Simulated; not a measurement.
# Polarity and tunnelling in Ru/BeO/Pd, part 4 of 7

Both polarities of the barrier in Ru/BeO/Pd, relaxed and compared. The lower electrode is Ru hcp(0001), the upper one Pd fcc(111); the barrier is BeO wurtzite(0001) (whole bilayers). In the first transport cell, after relaxation, the nearest pair of electrode and barrier is Ru–O at 2.15 Å, along the normal, at the lower face and Pd–Be at 2.39 Å, along the normal, at the upper one. All share a net of side 2.71 Å, which strains the lower electrode by -0.4 %, the upper one by -2.7 % and the barrier by +0.0 %, against typed lattice constants near PBE's. The first steps treat the bulk electrodes alone.

PBE DFT, plane waves, PAW files (the session's first sound run).

So far, transmission at the Fermi level (a spin, zone mean): step 5 (T(E) of the junction, polarity O face on the lower …) 5.5e-5.

### 6. Conductance on a fine mesh, polarity O face on the lower electrode, gap between the electrodes 11.64 Å

Level of this step: PBE DFT, plane waves, PAW files; ballistic transmission by layer matching between semi-infinite leads.

The conductance needs T(E) within ten thermal energies of the Fermi level, on steps under 1.5 kT, and a finer mesh (36×36), since the current can rest on few wavevectors.

input.yaml

```yaml
crystal:
  lattice:
    - [2.71, 0.0, 0.0]
    - [-1.355, 2.3469288443, 0.0]
    - [0.0, 0.0, 63.4816920735]
  atoms:
    - { symbol: Ru, position: [0.33333333, 0.66666667, 0.1102680123] }
    - { symbol: Ru, position: [0.0, 0.0, 0.1441870464] }
    - { symbol: Ru, position: [0.33333333, 0.66666667, 0.1781060804] }
    - { symbol: Ru, position: [0.0, 0.0, 0.2120251145] }
    - { symbol: Ru, position: [0.33333333, 0.66666667, 0.2459441486] }
    - { symbol: Ru, position: [0.0, 0.0, 0.2798631827] }
    - { symbol: Ru, position: [0.33333333, 0.66666667, 0.3137822168] }
    - { symbol: Ru, position: [0.0, 0.0, 0.3477012509] }
    - { symbol: Ru, position: [0.33333333, 0.66666667, 0.381620285] }
    - { symbol: Ru, position: [0.0, 0.0, 0.4155393191] }
    - { symbol: Ru, position: [0.33333333, 0.66666667, 0.4480039893] }
    - { symbol: O, position: [0.33333333, 0.66666667, 0.4818035845] }
    - { symbol: Be, position: [0.66666667, 0.33333333, 0.4893613695] }
    - { symbol: O, position: [0.66666667, 0.33333333, 0.5161000093] }
    - { symbol: Be, position: [0.33333333, 0.66666667, 0.5242114194] }
    - { symbol: O, position: [0.33333333, 0.66666667, 0.5507952143] }
    - { symbol: Be, position: [0.66666667, 0.33333333, 0.5589032864] }
    - { symbol: O, position: [0.66666667, 0.33333333, 0.5855899629] }
    - { symbol: Be, position: [0.33333333, 0.66666667, 0.5936787186] }
    - { symbol: Pd, position: [0.33333333, 0.66666667, 0.6312945196] }
    - { symbol: Pd, position: [0.66666667, 0.33333333, 0.6687195947] }
    - { symbol: Pd, position: [0.0, 0.0, 0.7055549935] }
    - { symbol: Pd, position: [0.33333333, 0.66666667, 0.7423903924] }
    - { symbol: Pd, position: [0.66666667, 0.33333333, 0.7792257912] }
    - { symbol: Pd, position: [0.0, 0.0, 0.81606119] }
    - { symbol: Pd, position: [0.33333333, 0.66666667, 0.8528965889] }
    - { symbol: Pd, position: [0.66666667, 0.33333333, 0.8897319877] }
kpoints:
  mp_grid: { grid: [12, 12, 1] }
scf:
  occupations: { method: fermi_dirac, width: 0.1 }
  max_iter: 150
hamiltonian:
  xc: pbe
output:
  transmission:
    kmesh: [36, 36]
    e_range: [-0.26, 0.27]
    de: 0.0375
    leads: [[4, 6], [23, 24]]
```

On the command line:

```bash
> dft run input.yaml --threads 4 --pin off --max-ram 12288MiB --backend cpu --events-out ev --progress --plain --runs-dir out
```

Numbers of over 12 decimals in the logs are rounded to 6 here.

The program printed:

```text
[...]
Crystal: 27 atoms, lattice volume = 403.755 Å³
Basis set: ecut = 420 eV, 7983 PW (Γ)
Bands: 212, of which v1, the nominal top of the filled ones, is band 176 counted from 1 (175 counted from 0)
Symmetry: 6 space group operations
[...]
k-points: 19 of 144 (time reversal used)
[...]
SCF iter   1: F=—  HF=-123099.218068 eV  |F-HF|=—  |Δ(HF+E_count)|=         —  Δρ=4.19e-2  dr2=1.06e3  ethr=1.77e-3  ⟨swp⟩=7.3  Hψ=16375  notcnv=0  defer=84
[...]
SCF iter  12: F=-123098.286772 eV  HF=-123098.286772 eV  |F-HF|=3.37e-8  |Δ(HF+E_count)|=   1.30e-9  Δρ=1.34e-6  dr2=3.60e-8  ethr=2.84e-11  ⟨swp⟩=2.5  Hψ=7613  notcnv=0
SCF 1 converged in 12 iterations: F = -123098.286772 eV  dr2 = 3.60e-8
[...]
transmission: 788 of 7874 steps passed
transmission: 1575 of 7874 steps passed
[...]
transmission: 7874 of 7874 steps passed
SCF converged after 12 iterations
Free energy (F): -123098.286772 eV
[...]
Internal energy: -123097.503195 eV  (E = F + TS)
E sigma→0 (E₀):  -123097.894984 eV
Entropy (-TS):   -0.783577 eV (-29.021 meV/atom)
Fermi energy:    14.706037 eV
[...]
--- Band table (eV; the first three rows and the last of 19) ---
  k-point 0: bands = [... 172 lower, 13.7032, 13.8144, 13.8144, 13.9917, 14.0262, 14.0262, 14.0561, 14.0561, ... 32 higher]
  k-point 1: bands = [... 172 lower, 13.6219, 13.6482, 13.7018, 13.8097, 13.8975, 13.9120, 13.9879, 14.0247, ... 32 higher]
  k-point 2: bands = [... 172 lower, 13.4687, 13.5025, 13.5884, 13.6173, 13.6863, 13.7816, 13.8799, 13.8915, ... 32 higher]
  k-point 18: bands = [... 172 lower, 14.4694, 14.9435, 15.3056, 15.4983, 15.6803, 15.6917, 15.7422, 15.7567, ... 32 higher]
--- Transmission ---
  basis      : 55 plane waves across, 62 finite elements along
  points     : 127, standing for a mesh of 36 x 36
  filling    : by the input's occupations and mesh, since the crystals that have channels conduct as metals do. If one of these is a semiconductor, that mesh has misplaced its level
[...]
filled         : 9.3 meV over the level at which it is neutral
    channels       : 1.344136e0 a spin
    conductance    : 1.6394e15 S/m² at 300 K; may be off by some 0.0 % by where its bands' edges are placed, 3.5 % from the k-mesh, 0.3 % from the distance to neutral
    slowest decay  : 0.0531 /Å at (0.3056, 0.0000)
[...]
filled         : 18.7 meV over the level at which it is neutral
    channels       : 1.007716e0 a spin
[...]
slowest decay  : 0.0068 /Å at (0.2222, 0.1389)
  junction   : crystal 0 to crystal 1, 17.39 to 47.60 Å
    transmission   : 5.358953e-5 a spin
    conductance    : 6.5515e10 S/m² at 300 K (6.7901e10 on every other point, 6.5350e10 on every other energy)
    error estimate : 0.3 % from the energy spacing and 661.5 % from band edges of the leads and from resonances (wavevectors taken as independent; lower de), 20.6 % from the k-mesh, 39.8 % from the steps of its leads' Hamiltonians or their offsets (lay more layers), 1.9 % from the distance to neutral
    resistance     : 1.5263e1 Ω µm² beyond half of each lead's own
```

It took 5.4 min on 4 threads of Arm Neoverse V2, shared host; peak memory 2.5 GiB; 13 min of CPU time.

This step gave:

```
transmission at the Fermi level (a spin, zone mean) : 5.36e-5
channels of the lower lead                          : 1.344
channels of the upper lead                          : 1.008
ballistic conductance of the lower lead             : 1.64e15 S/m²
ballistic conductance of the upper lead             : 1.28e15 S/m²
junction conductance                                : 6.55e10 S/m²
error estimates by source, in the log's order       : 0.3, 661.5, 20.6, 39.8, 1.9 %
resistance-area product beyond the leads            : 15.26 Ω um²
```

One spin. Table of transmission, zone mean by energy, zero at the Fermi level:

| energy (eV) | transmission, zone mean |
| --- | --- |
| -0.260 | 8.4e-5 |
| -0.223 | 7.6e-5 |
| -0.185 | 6.8e-5 |
| -0.147 | 6.6e-5 |
| -0.110 | 6.0e-5 |
| -0.072 | 5.7e-5 |
| -0.035 | 5.5e-5 |
| 0.003 | 5.4e-5 |
| 0.040 | 5.1e-5 |
| 0.077 | 4.7e-5 |
| 0.115 | 4.8e-5 |
| 0.152 | 5.0e-5 |
| 0.190 | 4.7e-5 |
| 0.228 | 4.2e-5 |
| 0.265 | 4.6e-5 |

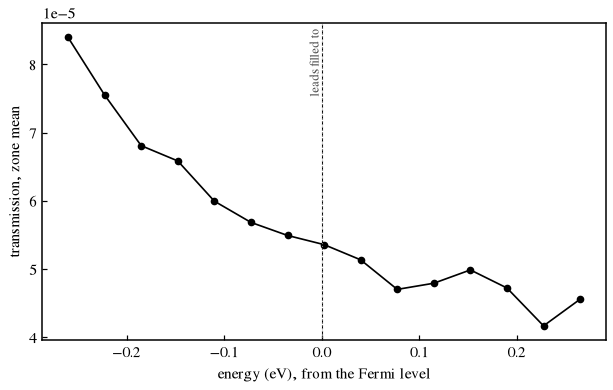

Transmission, zone mean, plotted against energy.

One spin. Open channels, zone mean against energy, zero at the Fermi level:

| energy (eV) | lower lead | upper lead |
| --- | --- | --- |
| -0.260 | 1.43 | 1.81 |
| -0.223 | 1.42 | 1.70 |
| -0.185 | 1.48 | 1.59 |
| -0.147 | 1.46 | 1.46 |
| -0.110 | 1.43 | 1.33 |
| -0.072 | 1.39 | 1.27 |
| -0.035 | 1.35 | 1.15 |
| 0.003 | 1.34 | 1.01 |
| 0.040 | 1.31 | 0.952 |
| 0.077 | 1.32 | 0.924 |
| 0.115 | 1.40 | 0.864 |
| 0.152 | 1.37 | 0.853 |
| 0.190 | 1.34 | 0.769 |
| 0.228 | 1.33 | 0.704 |
| 0.265 | 1.32 | 0.542 |

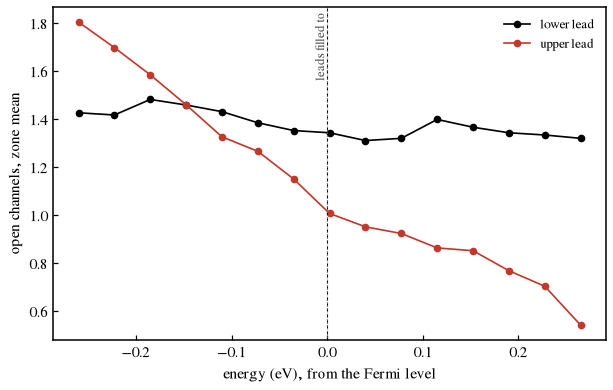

Open channels, zone mean against energy.

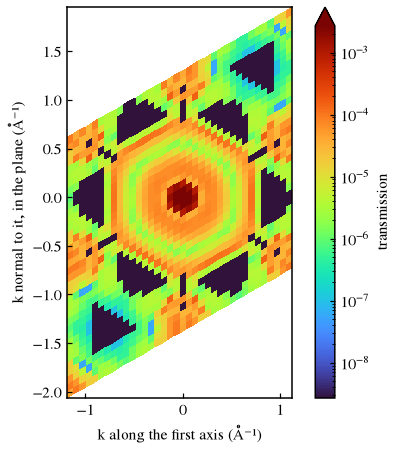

Transmission over k1 and k2. At 0.0025 eV from the Fermi level; zeros and values more than six decades under the largest are shown at that floor.

G = 6.6e10 S/m² (1/G = 15.3 Ω µm²). Apart from band edges and resonances, the largest error estimate is 40 %, from the leads' potential steps. For edges and narrow resonances that could lie between the energies solved the program puts 662 %, while dropping every other energy moves G by 0.3 %. In the worse lead the potential repeats within 49 meV, which the program flags as too much for a lead, so G carries that doubt. By hand, Landauer's formula with T at one energy: G = (e²/h) ΣT / A = 3.874e-5 S × 1.1e-4 / 6.360 Å² = 6.5e10 S/m², with T summed over both spins. The printed value averages T over the Fermi window and is 1.0 times this.

[end of part 4 of 7]

[Logs are printed without paths, hosts, clocks, repeated set-up lines and the standing remarks that a program may print on its own settings, such as how far it seeks lower states.]

[Hosts, paths, dates, database ids (printed as entryN), source tags and the programs' standing remarks are cut or masked in the printed files.]
